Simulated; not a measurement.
## Run report: C2H6In, single-point calculation

System: C2H6In, multiplicity 3, SMILES C[In]C.
Method: CCSD(T)/def2-SV(P), UHF, core potentials def2-SV(P).

The geometry comes from this level: PBE0-D4/def2-TZVP.

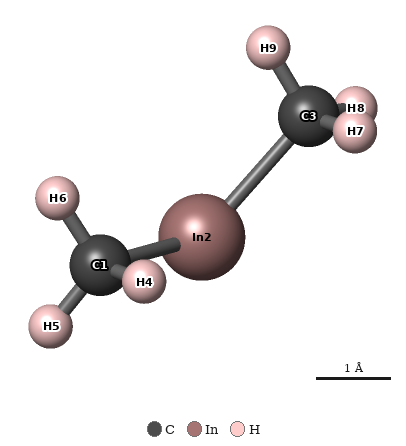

*The structure as given in the input (ball-and-stick view, seen at a tilt; atoms are numbered from 1 in the order of the input). Sticks mark near contacts.*

## Input
```yaml
crystal:
  periodic: [false, false, false]
  atoms:
    - symbol: C
      position_ang: [0.456290, 1.815870, 0.183390]
    - symbol: In
      position_ang: [0.277560, 0.050300, -1.113490]
    - symbol: C
      position_ang: [-0.450470, -1.814830, -0.206650]
    - symbol: H
      position_ang: [-0.527030, 2.036110, 0.607180]
    - symbol: H
      position_ang: [0.821920, 2.686500, -0.358540]
    - symbol: H
      position_ang: [1.143860, 1.578810, 0.999510]
    - symbol: H
      position_ang: [-1.445190, -1.633350, 0.208840]
    - symbol: H
      position_ang: [-0.500920, -2.628420, -0.928380]
    - symbol: H
      position_ang: [0.223960, -2.091000, 0.608130]
basis:
  gaussian: {orbitals: def2-SV_P_.json}
magnetization: {spin_polarized: true, initial_magnetization: 2}
correlation: {method: ccsd_t, frozen_orbitals: {C: 1, H: 0, In: 4}}
accuracy: low
scf: {lower_state_search: standard}
```

Run on 1 thread of Arm Neoverse V2, 24 GiB of memory available, shared host.

Run as:
```bash
dft run run.yaml --threads 1 --pin off --max-ram 3480MiB --events-out events.jsonl --progress --plain --runs-dir runs
```

## Log
```
Error: a molecule whose nuclei and cores have a total charge of 39 cannot have a net charge of 0 together with 2 unpaired electrons
```

## Outcome

| quantity | value |
| --- | --- |
| outcome | refused by the program |

## Diagnosis

Some settings of this run were drawn to be unusual or wrong (multiplicity set to 3 (from 2)). The program refused the input: “a molecule whose nuclei and cores have a total charge of 39 cannot have a net charge of 0 together with 2 unpaired electrons” The input asks for low accuracy.

Timing: the run behind this (9 atoms in its input) lasted 0.02 s of wall time on one thread of Arm Neoverse V2. The machine was shared, and the program was a development build.
